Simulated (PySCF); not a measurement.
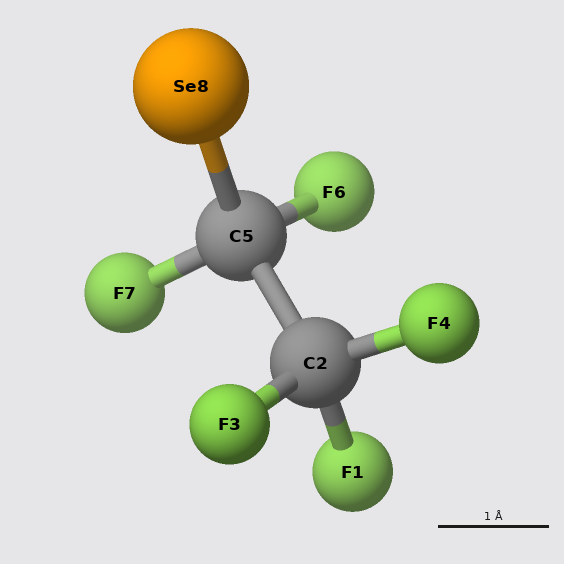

Atoms carry their numbers in the input. Charge −1, singlet. The geometry was computed by an optimisation with GFN2-xTB. No frequency run is at hand to confirm it as a minimum.

Give the bond lengths.

```tsv
bond	length (Å)	order
F1–C2	1.356	single
C2–F3	1.333	single
C2–F4	1.333	single
C2–C5	1.525	single
C5–F6	1.363	single
C5–F7	1.363	single
C5–Se8	1.894	single
```

Cost: the TDDFT wB97X-D/def2-SVPD run behind this (8 atoms in its input) took 52 s of wall time on one thread (processor not recorded).
